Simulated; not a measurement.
**AlF2H4NO: density, localisation and related maps**

The calculation's input:

```
crystal:
  periodic: [false, false, false]
  atoms:
    - { symbol: Al, position_ang: [0.089349, -0.237161, 0.17602] }
    - { symbol: "N", position_ang: [0.036466, -0.127344, 2.036128] }
    - { symbol: H, position_ang: [-0.763381, -0.497444, 2.544627] }
    - { symbol: H, position_ang: [0.881271, -0.252315, 2.585992] }
    - { symbol: F, position_ang: [1.533189, -0.31198, -0.627383] }
    - { symbol: F, position_ang: [-1.339773, -0.453046, -0.627532] }
    - { symbol: O, position_ang: [-0.396517, 2.619051, 0.772616] }
    - { symbol: H, position_ang: [-1.353475, 2.68042, 0.646334] }
    - { symbol: H, position_ang: [-0.313328, 2.056319, 1.583097] }
basis:
  gaussian: { orbitals: def2-SVP }
hamiltonian:
  xc: r2scan
  dispersion: d4
relax:
  f_tol: 0.03
  max_steps: 50
output:
  orbitals: {}
```

Run with:

```sh
dft run input.yaml --threads 4 --pin off --max-ram 5120MiB --backend cpu --events-out ev --progress --plain --runs-dir out
```

The fields are those of the run's last geometry, not of the input's.

Level of theory: RKS r2SCAN-D4/def2-SVP.

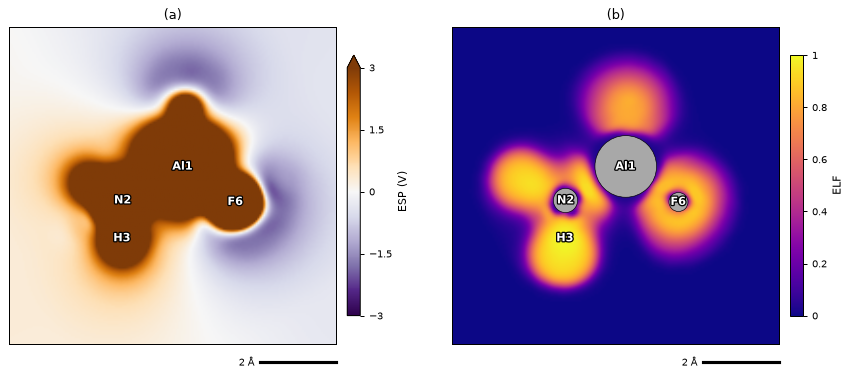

Figure 1. (a) molecular electrostatic potential; (b) electron localisation function on the plane of atoms N2, Al1 and F6. Grey discs cover the atomic cores in the ELF map.

What does the map show?

Answer. The plane passes through Al, N, H and F nuclei. Al–F (1.67 Å): the ELF peaks at about 0.85 in the valence shell of F, 0.6 Å from its nucleus, and is about 0.30 at the midpoint. Al–N (1.82 Å): the ELF peaks at about 0.95 between the atoms, as expected for a polar covalent bond. N–H (1.02 Å): the ELF climbs to about 1 towards the hydrogen, as it does in any bond to H; a covalent bond by its length. The ELF also peaks beside F6 and F5, away from the bonds: lone-pair regions. In this plane, outside the dense part of the molecule, the potential is most negative (−2.0 V) near F6.

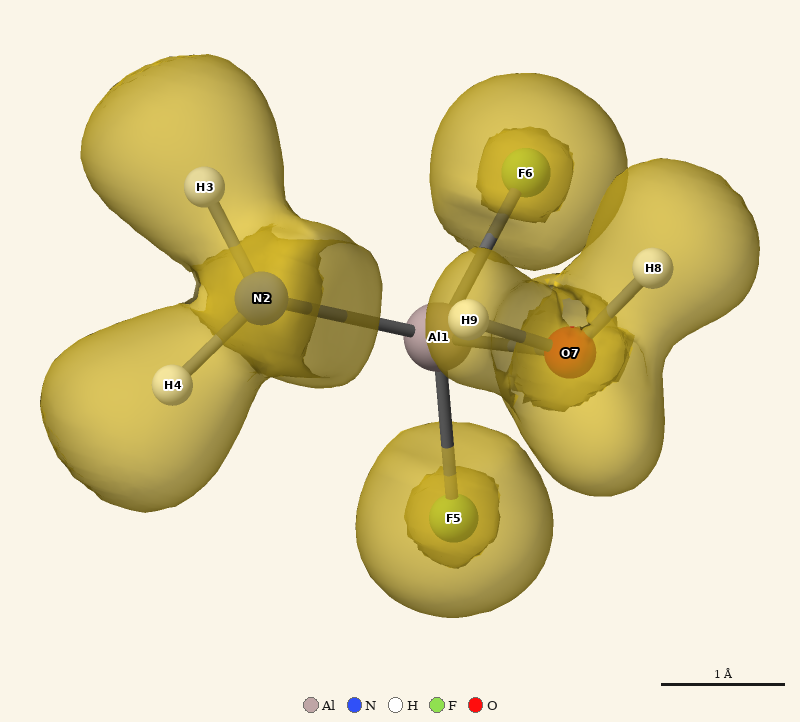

Figure 2. Isosurface of the electron localisation function at 0.75 (yellow), seen from one side. Core shells and regions of very low density are left out.

What do the ELF domains correspond to?

Answer. At this value the surface marks out two regions wrapped around F (the valence shell of each), one joined region spread over several atoms (H, N), in which their bonds and any lone pairs are merged and one joined region spread over several atoms (H, O), in which their bonds and any lone pairs are merged.

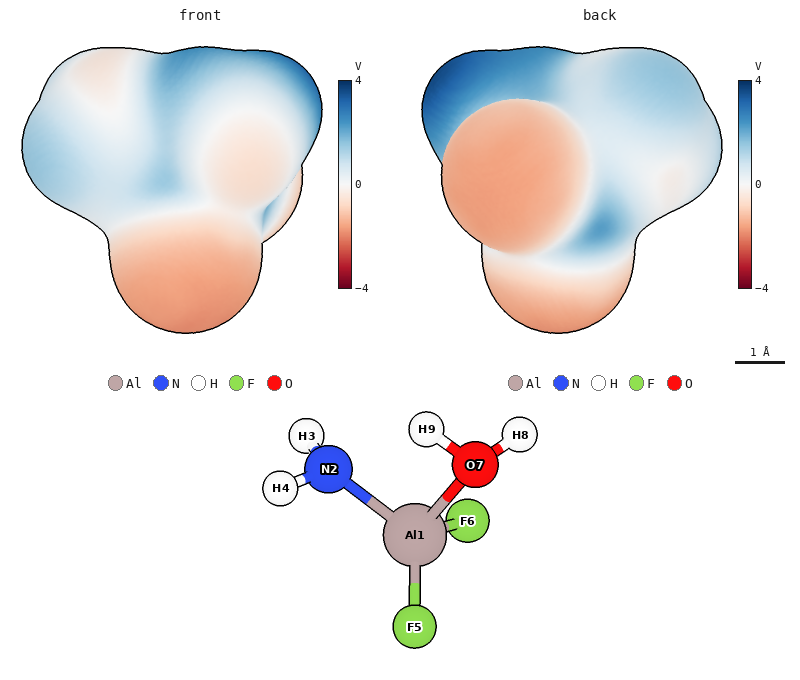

Figure 3. The electrostatic potential painted on the density surface at 0.002 e/bohr³, seen from the front and from behind; red is negative and blue positive. The bare structure is drawn below in the same view.

Describe the electrostatic potential map.

Answer. The most negative region (about −1.8 V) lies over F5, the most positive (about +3.5 V) over H8.

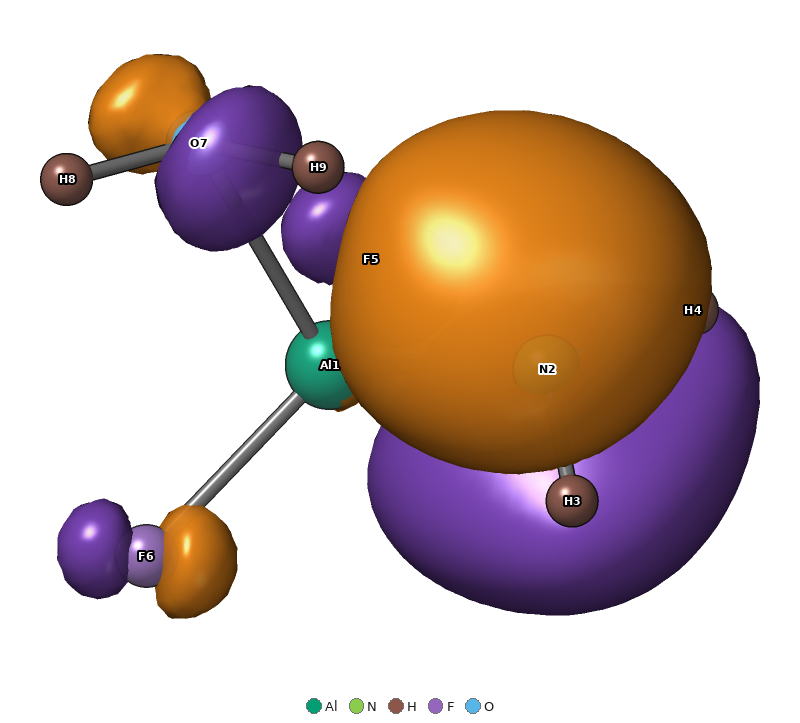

Figure 4. The HOMO at ±0.1 Å⁻³ᐟ² (orange and purple are the two phases), seen at an oblique angle.

Describe this orbital and give its energy.

Answer. It lies mainly on N2 (about 70 %); largely a lone pair of N2. Its energy is −6.32 eV.

Run time: the r2SCAN-D4/def2-SVP relaxation behind this (9 atoms in its input) took 13 s of wall time on 4 threads of Arm Neoverse V2, with a peak memory of 0.17 GiB. The host was shared, and the program was a development build.
